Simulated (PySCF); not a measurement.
# H8N2SSi2: core binding energies at several levels of theory, part 4 of 4

PySCF 2.14.0. Atoms count from 0. The steps go on from the part before.

## Step 9: X-ray photoelectron lines: SCAN, X2C

Job settings and geometry (Å):

```
{"job": {"kind": "xps", "basis": "def2-TZVP"}, "charge": 0, "multiplicity": 1}
N     -1.534708     1.268366     0.727410
Si    -0.586080    -0.130058     0.378672
N     -1.439828    -1.063568    -0.799016
Si     1.537136     0.598217    -0.323148
S      2.724102    -1.194042    -0.576235
H     -2.507482     1.164103     0.997016
H     -1.117036     2.090324     1.146971
H     -0.335202    -1.108224     1.495851
H     -1.615928    -0.664762    -1.715210
H     -1.232016    -2.053423    -0.871592
H      1.501835     1.199716    -1.692387
H      2.211930     1.587168     0.581939
H      2.398097    -1.710705     0.630058
```

Level: delta-SCF UKS SCAN, def2-TZVP on the ionised atom, pcseg-1 elsewhere, spin-free X2C.

The log of the run:

```text
ground state, core basis on atom 0 (N), 139 functions
  cycle   1  E = -1093.53194564  |g| = 6.74e-01
  cycle   2  E = -1093.32156707  |g| = 1.14e+00
  cycle   3  E = -1093.63310649  |g| = 8.38e-02
  cycle   4  E = -1093.63521002  |g| = 3.20e-02
  cycle   5  E = -1093.63551972  |g| = 9.69e-03
  cycle   6  E = -1093.63554300  |g| = 3.29e-03
  cycle   7  E = -1093.63554504  |g| = 1.14e-03
  cycle   8  E = -1093.63554715  |g| = 3.68e-04
  E(ground) = -1093.71968165 Eh
hole in N 1s of atom 0
  cycle   1  E = -1078.06412370  |g| = 1.80e+00
  cycle   2  E = -1075.48081628  |g| = 2.27e+00
  cycle   3  E = -1078.29479352  |g| = 7.99e-01
  cycle   4  E = -1078.69775127  |g| = 2.75e-01
  cycle   5  E = -1078.73364599  |g| = 1.43e-01
  cycle   6  E = -1078.74558328  |g| = 4.16e-02
  cycle   7  E = -1078.74656185  |g| = 1.40e-02
  cycle   8  E = -1078.74665648  |g| = 5.33e-03
  cycle   9  E = -1078.74667336  |g| = 1.24e-03
  cycle  10  E = -1078.74667504  |g| = 5.23e-04
  cycle  11  E = -1078.74667483  |g| = 2.07e-04
  E(ion) = -1078.83001347 Eh   <S^2> = 0.7637   hole on atom = 1.000   binding energy = 405.169 eV
ground state, core basis on atom 1 (Si), 141 functions
  cycle   1  E = -1093.65707407  |g| = 5.23e-02
  cycle   2  E = -1093.65699421  |g| = 4.64e-02
  cycle   3  E = -1093.65741918  |g| = 8.47e-03
  cycle   4  E = -1093.65744130  |g| = 2.32e-03
  cycle   5  E = -1093.65744206  |g| = 8.18e-04
  cycle   6  E = -1093.65744059  |g| = 2.82e-04
  E(ground) = -1093.70181366 Eh
hole in Si 1s of atom 1
  cycle   1  E = -1024.70144005  |g| = 2.95e+00
  cycle   2  E = -1023.47898884  |g| = 2.18e+00
  cycle   3  E = -1023.45630381  |g| = 1.56e+00
  cycle   4  E = -1025.55388996  |g| = 4.04e-01
  cycle   5  E = -1025.54807023  |g| = 4.25e-01
  cycle   6  E = -1025.64211561  |g| = 5.00e-02
  cycle   7  E = -1025.64336075  |g| = 2.81e-02
  cycle   8  E = -1025.64377173  |g| = 6.75e-03
  cycle   9  E = -1025.64378771  |g| = 3.76e-03
  cycle  10  E = -1025.64379605  |g| = 7.54e-04
  cycle  11  E = -1025.64379622  |g| = 2.36e-04
  E(ion) = -1025.69652485 Eh   <S^2> = 0.7519   hole on atom = 1.000   binding energy = 1850.518 eV
hole in Si 2p of atom 1
  cycle   1  E = -1089.38001692  |g| = 1.19e+00
  cycle   2  E = -1088.75312992  |g| = 1.36e+00
  cycle   3  E = -1089.56488471  |g| = 4.41e-01
  cycle   4  E = -1089.69471987  |g| = 1.34e-01
  cycle   5  E = -1089.70282008  |g| = 7.40e-02
  cycle   6  E = -1089.70605537  |g| = 1.91e-02
  cycle   7  E = -1089.70622131  |g| = 6.35e-03
  cycle   8  E = -1089.70624254  |g| = 1.66e-03
  cycle   9  E = -1089.70624541  |g| = 7.28e-04
  cycle  10  E = -1089.70624677  |g| = 2.87e-04
  E(ion) = -1089.76330267 Eh   <S^2> = 0.7519   hole on atom = 1.003   binding energy = 107.172 eV
  2p3/2 = 106.979 eV   2p1/2 = 107.591 eV
ground state, core basis on atom 3 (Si), 141 functions
  cycle   1  E = -1093.64922441  |g| = 4.81e-02
  cycle   2  E = -1093.64897958  |g| = 4.75e-02
  cycle   3  E = -1093.64955432  |g| = 1.36e-02
  cycle   4  E = -1093.64961398  |g| = 2.75e-03
  cycle   5  E = -1093.64961773  |g| = 6.03e-04
  cycle   6  E = -1093.64961420  |g| = 3.21e-04
  E(ground) = -1093.69372482 Eh
hole in Si 1s of atom 3
  cycle   1  E = -1024.69753915  |g| = 2.95e+00
  cycle   2  E = -1022.50013678  |g| = 2.41e+00
  cycle   3  E = -1021.82938049  |g| = 2.00e+00
  cycle   4  E = -1025.51748682  |g| = 4.17e-01
  cycle   5  E = -1025.46319517  |g| = 5.05e-01
  cycle   6  E = -1025.64804136  |g| = 4.99e-02
  cycle   7  E = -1025.64903501  |g| = 3.58e-02
  cycle   8  E = -1025.64961522  |g| = 1.39e-02
  cycle   9  E = -1025.64971880  |g| = 2.61e-03
  cycle  10  E = -1025.64972249  |g| = 1.03e-03
  cycle  11  E = -1025.64972349  |g| = 3.59e-04
  E(ion) = -1025.70309782 Eh   <S^2> = 0.7526   hole on atom = 1.000   binding energy = 1850.119 eV
hole in Si 2p of atom 3
  cycle   1  E = -1089.37113339  |g| = 1.19e+00
  cycle   2  E = -1088.22499465  |g| = 1.60e+00
  cycle   3  E = -1089.46534710  |g| = 6.38e-01
  cycle   4  E = -1089.69198844  |g| = 1.51e-01
  cycle   5  E = -1089.69934850  |g| = 7.57e-02
  cycle   6  E = -1089.70273059  |g| = 2.30e-02
  cycle   7  E = -1089.70306805  |g| = 6.78e-03
  cycle   8  E = -1089.70309240  |g| = 3.25e-03
  cycle   9  E = -1089.70309960  |g| = 1.26e-03
  cycle  10  E = -1089.70310120  |g| = 6.85e-04
  cycle  11  E = -1089.70310069  |g| = 3.59e-04
  E(ion) = -1089.76032889 Eh   <S^2> = 0.7525   hole on atom = 1.003   binding energy = 107.033 eV
  2p3/2 = 106.787 eV   2p1/2 = 107.400 eV
ground state, core basis on atom 4 (S), 141 functions
  cycle   1  E = -1093.63848559  |g| = 4.54e-02
  cycle   2  E = -1093.63809676  |g| = 5.13e-02
  cycle   3  E = -1093.63898711  |g| = 1.02e-02
  cycle   4  E = -1093.63900592  |g| = 2.61e-03
  cycle   5  E = -1093.63900989  |g| = 5.94e-04
  cycle   6  E = -1093.63900918  |g| = 2.13e-04
  E(ground) = -1093.71150287 Eh
hole in S 1s of atom 4
  cycle   1  E = -1001.38954505  |g| = 3.44e+00
  cycle   2  E = -998.52618600  |g| = 2.56e+00
  cycle   3  E = -986.42525395  |g| = 3.24e+00
  cycle   4  E = -1002.39057232  |g| = 3.83e-01
  cycle   5  E = -1002.39754428  |g| = 3.51e-01
  cycle   6  E = -1002.46730315  |g| = 7.43e-02
  cycle   7  E = -1002.46907803  |g| = 5.63e-02
  cycle   8  E = -1002.47049777  |g| = 1.48e-02
  cycle   9  E = -1002.47061655  |g| = 3.33e-03
  cycle  10  E = -1002.47062383  |g| = 1.02e-03
  cycle  11  E = -1002.47062496  |g| = 2.28e-04
  E(ion) = -1002.53708009 Eh   <S^2> = 0.7512   hole on atom = 1.000   binding energy = 2480.982 eV
hole in S 2p of atom 4
  cycle   1  E = -1086.95987963  |g| = 1.46e+00
  cycle   2  E = -1084.41743487  |g| = 1.95e+00
  cycle   3  E = -1086.75868459  |g| = 1.03e+00
  cycle   4  E = -1087.35872891  |g| = 1.82e-01
  cycle   5  E = -1087.38682062  |g| = 1.10e-01
  cycle   6  E = -1087.39266503  |g| = 3.40e-02
  cycle   7  E = -1087.39319248  |g| = 1.36e-02
  cycle   8  E = -1087.39327267  |g| = 4.55e-03
  cycle   9  E = -1087.39328522  |g| = 1.18e-03
  cycle  10  E = -1087.39328448  |g| = 4.16e-04
  E(ion) = -1087.47324631 Eh   <S^2> = 0.7530   hole on atom = 1.001   binding energy = 169.752 eV
  2p3/2 = 169.509 eV   2p1/2 = 170.729 eV
```

It took 34 s on 1 thread of Arm Neoverse V2, shared host; peak memory 0.52 GiB.

The holes in one table. −ε is the ground-state orbital energy:

| hole | stands for | environment | ΔSCF (eV; 2p as the shell's mean) | −ε (eV) | ⟨S²⟩ |
| --- | --- | --- | --- | --- | --- |
| N1s on N0 | N0, N2 | nitrogen bonded to Si, 2 H | 405.17 | 385.6 | 0.764 |
| Si1s on Si1 | Si1 | silicon bonded to 2 N, Si, H | 1850.52 | 1794.6 | 0.752 |
| Si2p on Si1 | Si1 | silicon bonded to 2 N, Si, H | 107.18 | 96.5 | 0.752 |
| Si1s on Si3 | Si3 | silicon bonded to S, Si, 2 H | 1850.12 | 1794.5 | 0.753 |
| Si2p on Si3 | Si3 | silicon bonded to S, Si, 2 H | 106.99 | 96.4 | 0.752 |
| S1s on S4 | S4 | sulfur bonded to Si, H | 2480.98 | 2415.9 | 0.751 |
| S2p on S4 | S4 | sulfur bonded to Si, H | 169.92 | 158.1 | 0.753 |

Each hole run stands for the others of its class of like atoms.

With the spin-orbit splitting: Si1 2p3/2 106.98, 2p1/2 107.59 eV; Si3 2p3/2 106.79, 2p1/2 107.40 eV; S4 2p3/2 169.51, 2p1/2 170.73 eV. The table gives each 2p level as the mean over the whole 2p shell (two parts 2p3/2, one part 2p1/2), which differs a little from the single hole in the log.

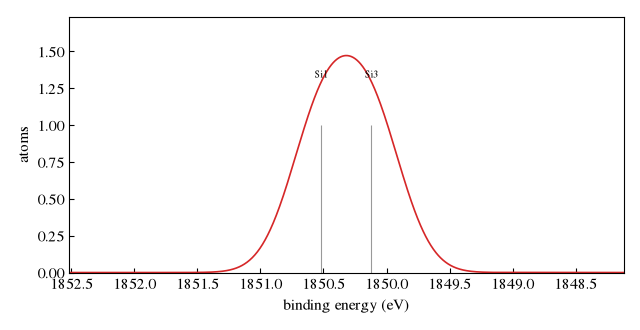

The Si1s photoelectron lines, weighted by the number of atoms. Lines are broadened to a width of 0.60 eV (Gaussian).

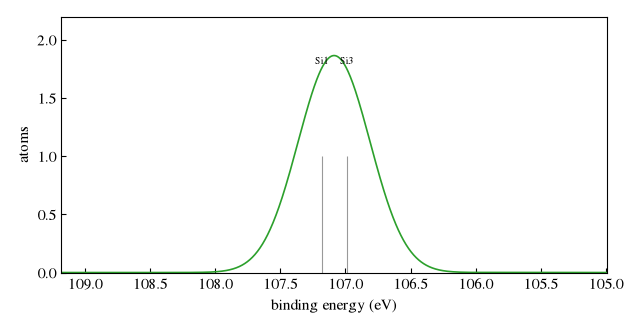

The Si2p photoelectron lines, weighted by the number of atoms. Lines are broadened to a width of 0.60 eV (Gaussian).

## Step 10: Core-electron binding energies: SCAN, non-relativistic

Settings changed since step 9:

```diff
@@ -1,2 +1,2 @@
-{"job": {"kind": "xps", "basis": "def2-TZVP"}, "charge": 0, "multiplicity": 1}
+{"job": {"kind": "xps", "x2c": false}, "charge": 0, "multiplicity": 1}
 N     -1.534708     1.268366     0.727410
```

With the program's defaults for keys left out, this is: delta-SCF UKS SCAN, pcX-2 on the ionised atom, pcseg-1 elsewhere, non-relativistic.

The log of the run:

```text
ground state, core basis on atom 0 (N), 153 functions
  cycle   1  E = -1091.40572302  |g| = 6.69e-01
  cycle   2  E = -1091.19967308  |g| = 1.13e+00
  cycle   3  E = -1091.50444206  |g| = 8.28e-02
  cycle   4  E = -1091.50636636  |g| = 3.30e-02
  cycle   5  E = -1091.50668788  |g| = 1.01e-02
  cycle   6  E = -1091.50671665  |g| = 3.85e-03
  cycle   7  E = -1091.50672000  |g| = 1.21e-03
  cycle   8  E = -1091.50671929  |g| = 2.32e-04
  E(ground) = -1091.59089389 Eh
hole in N 1s of atom 0
  cycle   1  E = -1075.94160960  |g| = 1.85e+00
  cycle   2  E = -1073.29610677  |g| = 2.48e+00
  cycle   3  E = -1076.26314715  |g| = 7.29e-01
  cycle   4  E = -1076.57226804  |g| = 3.28e-01
  cycle   5  E = -1076.63379826  |g| = 1.34e-01
  cycle   6  E = -1076.64413817  |g| = 4.21e-02
  cycle   7  E = -1076.64516745  |g| = 1.47e-02
  cycle   8  E = -1076.64526914  |g| = 6.06e-03
  cycle   9  E = -1076.64528871  |g| = 1.26e-03
  cycle  10  E = -1076.64528839  |g| = 5.57e-04
  cycle  11  E = -1076.64528961  |g| = 2.24e-04
  E(ion) = -1076.72881060 Eh   <S^2> = 0.7648   hole on atom = 1.000   binding energy = 404.418 eV
ground state, core basis on atom 1 (Si), 164 functions
  cycle   1  E = -1091.53784548  |g| = 3.23e-02
  cycle   2  E = -1091.53784353  |g| = 2.54e-02
  cycle   3  E = -1091.53797237  |g| = 7.46e-03
  cycle   4  E = -1091.53798473  |g| = 3.52e-03
  cycle   5  E = -1091.53798828  |g| = 5.41e-04
  cycle   6  E = -1091.53798612  |g| = 1.35e-04
  E(ground) = -1091.58340664 Eh
hole in Si 1s of atom 1
  cycle   1  E = -1022.76861922  |g| = 4.32e+00
  cycle   2  E = -1021.58266832  |g| = 2.53e+00
  cycle   3  E = -1020.12269583  |g| = 1.83e+00
  cycle   4  E = -1023.36530484  |g| = 8.73e-01
  cycle   5  E = -1023.77574004  |g| = 3.13e-01
  cycle   6  E = -1023.82073850  |g| = 9.14e-02
  cycle   7  E = -1023.82444276  |g| = 4.24e-02
  cycle   8  E = -1023.82530367  |g| = 1.13e-02
  cycle   9  E = -1023.82536457  |g| = 3.76e-03
  cycle  10  E = -1023.82537102  |g| = 1.25e-03
  cycle  11  E = -1023.82537277  |g| = 3.32e-04
  E(ion) = -1023.87801161 Eh   <S^2> = 0.7522   hole on atom = 1.000   binding energy = 1842.358 eV
hole in Si 2p of atom 1
  cycle   1  E = -1087.26300438  |g| = 1.24e+00
  cycle   2  E = -1086.66762648  |g| = 1.42e+00
  cycle   3  E = -1087.46490521  |g| = 4.28e-01
  cycle   4  E = -1087.58211844  |g| = 1.37e-01
  cycle   5  E = -1087.59046206  |g| = 7.32e-02
  cycle   6  E = -1087.59359830  |g| = 1.92e-02
  cycle   7  E = -1087.59374298  |g| = 8.67e-03
  cycle   8  E = -1087.59378369  |g| = 1.89e-03
  cycle   9  E = -1087.59378596  |g| = 7.65e-04
  cycle  10  E = -1087.59378576  |g| = 3.21e-04
  E(ion) = -1087.65027784 Eh   <S^2> = 0.7521   hole on atom = 1.003   binding energy = 107.026 eV
  2p3/2 = 106.830 eV   2p1/2 = 107.447 eV
ground state, core basis on atom 3 (Si), 164 functions
  cycle   1  E = -1091.52883349  |g| = 3.09e-02
  cycle   2  E = -1091.52879433  |g| = 2.53e-02
  cycle   3  E = -1091.52896057  |g| = 1.09e-02
  cycle   4  E = -1091.52898867  |g| = 3.39e-03
  cycle   5  E = -1091.52898934  |g| = 5.71e-04
  cycle   6  E = -1091.52898902  |g| = 2.34e-04
  E(ground) = -1091.57410871 Eh
hole in Si 1s of atom 3
  cycle   1  E = -1022.76349790  |g| = 4.32e+00
  cycle   2  E = -1020.75463973  |g| = 2.71e+00
  cycle   3  E = -1017.67255311  |g| = 2.78e+00
  cycle   4  E = -1023.62768220  |g| = 5.41e-01
  cycle   5  E = -1023.59414176  |g| = 5.70e-01
  cycle   6  E = -1023.82641383  |g| = 8.04e-02
  cycle   7  E = -1023.82963679  |g| = 4.25e-02
  cycle   8  E = -1023.83043614  |g| = 2.35e-02
  cycle   9  E = -1023.83070373  |g| = 5.56e-03
  cycle  10  E = -1023.83071976  |g| = 2.03e-03
  cycle  11  E = -1023.83072299  |g| = 4.46e-04
  E(ion) = -1023.88391594 Eh   <S^2> = 0.7528   hole on atom = 1.000   binding energy = 1841.944 eV
hole in Si 2p of atom 3
  cycle   1  E = -1087.25303534  |g| = 1.23e+00
  cycle   2  E = -1086.40358279  |g| = 1.54e+00
  cycle   3  E = -1087.39544215  |g| = 5.72e-01
  cycle   4  E = -1087.57840788  |g| = 1.59e-01
  cycle   5  E = -1087.58683378  |g| = 7.40e-02
  cycle   6  E = -1087.58991745  |g| = 2.27e-02
  cycle   7  E = -1087.59020416  |g| = 7.52e-03
  cycle   8  E = -1087.59023184  |g| = 3.30e-03
  cycle   9  E = -1087.59023837  |g| = 1.01e-03
  cycle  10  E = -1087.59023803  |g| = 5.77e-04
  cycle  11  E = -1087.59023827  |g| = 2.49e-04
  E(ion) = -1087.64733569 Eh   <S^2> = 0.7528   hole on atom = 1.002   binding energy = 106.853 eV
  2p3/2 = 106.604 eV   2p1/2 = 107.222 eV
ground state, core basis on atom 4 (S), 164 functions
  cycle   1  E = -1091.52052109  |g| = 4.95e-02
  cycle   2  E = -1091.52020477  |g| = 5.32e-02
  cycle   3  E = -1091.52088417  |g| = 8.55e-03
  cycle   4  E = -1091.52090656  |g| = 3.20e-03
  cycle   5  E = -1091.52090853  |g| = 1.12e-03
  cycle   6  E = -1091.52091042  |g| = 2.14e-04
  E(ground) = -1091.59393075 Eh
hole in S 1s of atom 4
  cycle   1  E = -999.58472261  |g| = 5.03e+00
  cycle   2  E = -997.03332429  |g| = 2.80e+00
  cycle   3  E = -982.36570994  |g| = 3.80e+00
  cycle   4  E = -1000.64609935  |g| = 5.17e-01
  cycle   5  E = -1000.75025418  |g| = 2.61e-01
  cycle   6  E = -1000.77982691  |g| = 1.61e-01
  cycle   7  E = -1000.79099513  |g| = 4.67e-02
  cycle   8  E = -1000.79195658  |g| = 1.92e-02
  cycle   9  E = -1000.79213884  |g| = 3.81e-03
  cycle  10  E = -1000.79214569  |g| = 1.43e-03
  cycle  11  E = -1000.79214826  |g| = 3.70e-04
  E(ion) = -1000.85616677 Eh   <S^2> = 0.7514   hole on atom = 1.000   binding energy = 2469.100 eV
hole in S 2p of atom 4
  cycle   1  E = -1084.84995750  |g| = 1.52e+00
  cycle   2  E = -1082.56255465  |g| = 1.92e+00
  cycle   3  E = -1084.63511159  |g| = 1.05e+00
  cycle   4  E = -1085.25144682  |g| = 2.07e-01
  cycle   5  E = -1085.28596228  |g| = 1.07e-01
  cycle   6  E = -1085.29064605  |g| = 4.36e-02
  cycle   7  E = -1085.29144151  |g| = 1.81e-02
  cycle   8  E = -1085.29159390  |g| = 4.51e-03
  cycle   9  E = -1085.29160508  |g| = 1.22e-03
  cycle  10  E = -1085.29160590  |g| = 4.32e-04
  E(ion) = -1085.37128799 Eh   <S^2> = 0.7531   hole on atom = 1.001   binding energy = 169.327 eV
  2p3/2 = 169.080 eV   2p1/2 = 170.306 eV
```

Run time: 35 s. Hardware: 1 thread of Arm Neoverse V2, shared host; peak memory 0.62 GiB.

The holes in one table. −ε is the ground-state orbital energy:

| hole | stands for | environment | ΔSCF (eV; 2p as the shell's mean) | −ε (eV) | ⟨S²⟩ |
| --- | --- | --- | --- | --- | --- |
| N1s on N0 | N0, N2 | nitrogen bonded to Si, 2 H | 404.42 | 385.5 | 0.765 |
| Si1s on Si1 | Si1 | silicon bonded to 2 N, Si, H | 1842.36 | 1789.5 | 0.752 |
| Si2p on Si1 | Si1 | silicon bonded to 2 N, Si, H | 107.04 | 96.4 | 0.752 |
| Si1s on Si3 | Si3 | silicon bonded to S, Si, 2 H | 1841.94 | 1789.4 | 0.753 |
| Si2p on Si3 | Si3 | silicon bonded to S, Si, 2 H | 106.81 | 96.4 | 0.753 |
| S1s on S4 | S4 | sulfur bonded to Si, H | 2469.10 | 2407.3 | 0.751 |
| S2p on S4 | S4 | sulfur bonded to Si, H | 169.49 | 157.9 | 0.753 |

Each hole run stands for the others of its class of like atoms.

With the spin-orbit splitting: Si1 2p3/2 106.83, 2p1/2 107.45 eV; Si3 2p3/2 106.60, 2p1/2 107.22 eV; S4 2p3/2 169.08, 2p1/2 170.31 eV. The table gives each 2p level as the mean over the whole 2p shell (two parts 2p3/2, one part 2p1/2), which differs a little from the single hole in the log.

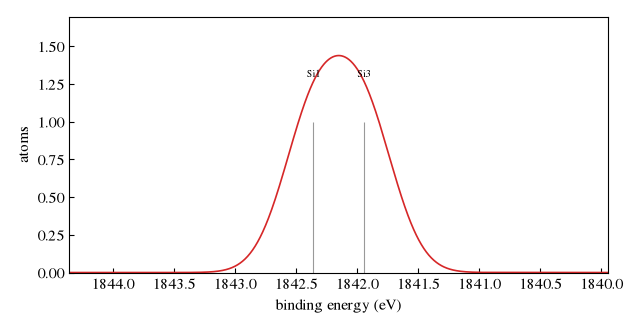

The Si1s photoelectron lines, weighted by the number of atoms. Lines are broadened to a width of 0.60 eV (Gaussian).

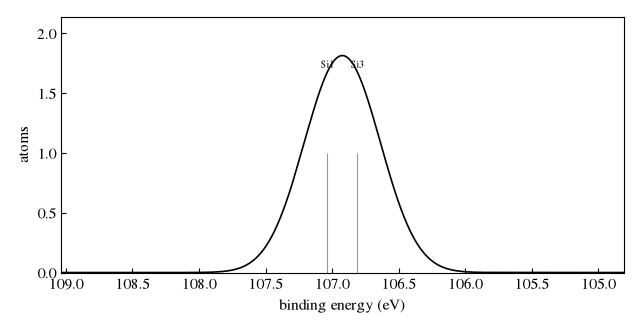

The Si2p photoelectron lines, weighted by the number of atoms. Lines are broadened to a width of 0.60 eV (Gaussian).

## Step 11: Results

What follows sums up all 4 parts.

| quantity | value |
| --- | --- |
| point group | C1 |
| rotational constants (main isotopes) | 4.17, 1.22, 1.03 GHz |
| Si1s binding energies, SCAN/pcX-2 | Si1 1846.71, Si3 1846.29 eV |
| Si2p binding energies, SCAN/pcX-2 | Si1 106.99, Si3 106.76 eV |
| N1s binding energies, SCAN/pcX-2 | N0 404.63 eV |
| S1s binding energies, SCAN/pcX-2 | S4 2476.82 eV |
| S2p binding energies, SCAN/pcX-2 | S4 169.46 eV |
| Si1s binding energies, B3LYP/pcX-2 | Si1 1845.36, Si3 1844.89 eV |
| Si2p binding energies, B3LYP/pcX-2 | Si1 106.96, Si3 106.68 eV |
| N1s binding energies, B3LYP/pcX-2 | N0 404.55 eV |
| S1s binding energies, B3LYP/pcX-2 | S4 2474.69 eV |
| S2p binding energies, B3LYP/pcX-2 | S4 169.11 eV |
| Si1s binding energies, PBE0/pcX-2 | Si1 1844.55, Si3 1844.12 eV |
| Si2p binding energies, PBE0/pcX-2 | Si1 106.65, Si3 106.40 eV |
| N1s binding energies, PBE0/pcX-2 | N0 404.08 eV |
| S1s binding energies, PBE0/pcX-2 | S4 2474.07 eV |
| S2p binding energies, PBE0/pcX-2 | S4 168.94 eV |
| Si1s binding energies, PBE/pcX-2 | Si1 1843.32, Si3 1842.91 eV |
| Si2p binding energies, PBE/pcX-2 | Si1 106.26, Si3 106.02 eV |
| N1s binding energies, PBE/pcX-2 | N0 403.71 eV |
| S1s binding energies, PBE/pcX-2 | S4 2472.69 eV |
| S2p binding energies, PBE/pcX-2 | S4 168.53 eV |
| Si1s binding energies, HF/pcX-2 | Si1 1847.73, Si3 1847.25 eV |
| Si2p binding energies, HF/pcX-2 | Si1 106.55, Si3 106.28 eV |
| N1s binding energies, HF/pcX-2 | N0 404.32 eV |
| S1s binding energies, HF/pcX-2 | S4 2477.75 eV |
| S2p binding energies, HF/pcX-2 | S4 168.87 eV |
| Si1s binding energies, SCAN/pcX-1 | Si1 1846.84, Si3 1846.33 eV |
| Si2p binding energies, SCAN/pcX-1 | Si1 107.20, Si3 106.90 eV |
| N1s binding energies, SCAN/pcX-1 | N0 404.66 eV |
| S1s binding energies, SCAN/pcX-1 | S4 2476.85 eV |
| S2p binding energies, SCAN/pcX-1 | S4 169.58 eV |
| Si1s binding energies, SCAN/def2-TZVP | Si1 1850.52, Si3 1850.12 eV |
| Si2p binding energies, SCAN/def2-TZVP | Si1 107.18, Si3 106.99 eV |
| N1s binding energies, SCAN/def2-TZVP | N0 405.17 eV |
| S1s binding energies, SCAN/def2-TZVP | S4 2480.98 eV |
| S2p binding energies, SCAN/def2-TZVP | S4 169.92 eV |
| Si1s binding energies, SCAN/pcX-2, non-relativistic | Si1 1842.36, Si3 1841.94 eV |
| Si2p binding energies, SCAN/pcX-2, non-relativistic | Si1 107.04, Si3 106.81 eV |
| N1s binding energies, SCAN/pcX-2, non-relativistic | N0 404.42 eV |
| S1s binding energies, SCAN/pcX-2, non-relativistic | S4 2469.10 eV |
| S2p binding energies, SCAN/pcX-2, non-relativistic | S4 169.49 eV |

In words: Single values in the summary come from the first sound run of each kind (SCAN/pcX-2), which need not be the best level. The start of the PBE0/def2-SVP relaxation was shaken at random by about 0.01 Å, so part of the energy gained, and of the first lengths quoted, undoes that. The optimisation took 18 steps and gained 0.284 eV; among the close pairs (by a distance rule), Si3–H10 changed most, from 1.448 to 1.496 Å. At SCAN/pcX-2: The Si1s levels kept as sound span 0.42 eV, from Si3 (silicon bonded to S, Si, 2 H) up to Si1 (silicon bonded to 2 N, Si, H). At B3LYP/pcX-2: The Si2p levels kept as sound span 0.28 eV, from Si3 (silicon bonded to S, Si, 2 H) up to Si1 (silicon bonded to 2 N, Si, H). At PBE0/pcX-2: The Si1s levels kept as sound span 0.43 eV, from Si3 (silicon bonded to S, Si, 2 H) up to Si1 (silicon bonded to 2 N, Si, H). At PBE/pcX-2: The Si1s levels kept as sound span 0.41 eV, from Si3 (silicon bonded to S, Si, 2 H) up to Si1 (silicon bonded to 2 N, Si, H). At HF/pcX-2: Si1 (silicon bonded to 2 N, Si, H) binds its Si1s electron 0.48 eV more tightly than Si3 (silicon bonded to S, Si, 2 H). At SCAN/def2-TZVP: Si1 (silicon bonded to 2 N, Si, H) binds its Si1s electron 0.40 eV more tightly than Si3 (silicon bonded to S, Si, 2 H).
